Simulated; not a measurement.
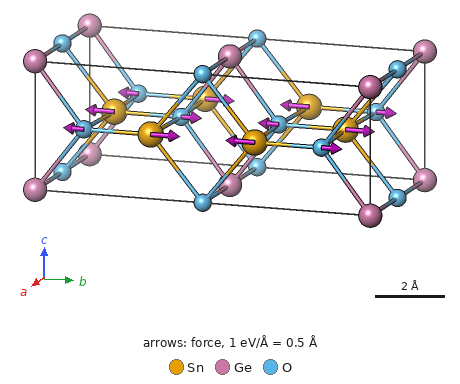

Starting geometry of crystalline Sn₂GeO₃ (a generated structure, set up in Cmmm) (coarse preliminary run) with the computed forces as purple arrows. Style: ball-and-stick. Shown: the conventional cell (2 times the calculation's cell), slightly off an axis. Lengths and directions refer to the drawn axes.

All numbers below come from DFT PBE, scalar-relativistic, plane waves, PAW. Settings: plane-wave cutoff 420 eV; k-point mesh 4 × 4 × 4; occupations gaussian; smearing width 0.1 eV; no spin polarisation; cell and atoms relaxed; force threshold 0.04 eV/Å; at most 70 steps.

**Is this structure relaxed? If not, where do the atoms go?**

It isn't relaxed: the largest force vector, on Sn atoms, is 1.82 eV/Å. The final displacements follow the starting forces only in part (cosine between the two patterns 0.55). Over 27 accepted moves (35 points after the start) the energy falls by 440 meV per atom. Largest force component: 1.8 eV/Å at the start, 0.014 eV/Å at the end. Pressure: 10.16 GPa at the start and 0.14 GPa at the end. The line search rejected the trial steps at points 10, 19, 22 of the run, counted from 0. The SCF was repeated 5 times at an unchanged geometry on a basis and grid sized afresh for the cell, which shifted the energy by 56.4 meV per atom at most. The largest moves relative to the cell, 1.23 Å, are those of O atoms. By element the largest moves are O 1.23 Å, Sn 0.05 Å. Ge stays in place. Cell: a 4.865 → 3.669 Å (−24.6 %), b 10.293 → 17.477 Å (+69.8 %), c 3.831 → 2.984 Å (−22.1 %). Volume −0.2 %. Among the contacts that change: O–Sn 2.055 → 4.674 Å, O–Sn 2.493 → 3.133 Å, Ge–O 2.432 → 1.834 Å, Ge–O 2.431 → 1.986 Å. Near contacts open: O–Sn (2.05 → 4.67 Å). Among the angles between lasting bonds that change: O–Sn–O 175.4° → 103.6°, Sn–O–Sn 175.4° → 103.6°. The space group stays Cmmm (No. 65).

Limits of the set-up: the k-point mesh may be coarse for a cell with partly filled bands.

Cost: the PBE cell relaxation behind this (6 atoms in its input) took 63 s of wall time on one thread of AMD EPYC 9R45 (Zen 5), with a peak memory of 0.48 GiB. Launch command: `dft run input.yaml --threads 1 --pin off --max-ram 2560MiB --backend cpu --events-out ev --progress --plain --runs-dir out`. The host was shared, and the program was a development build.
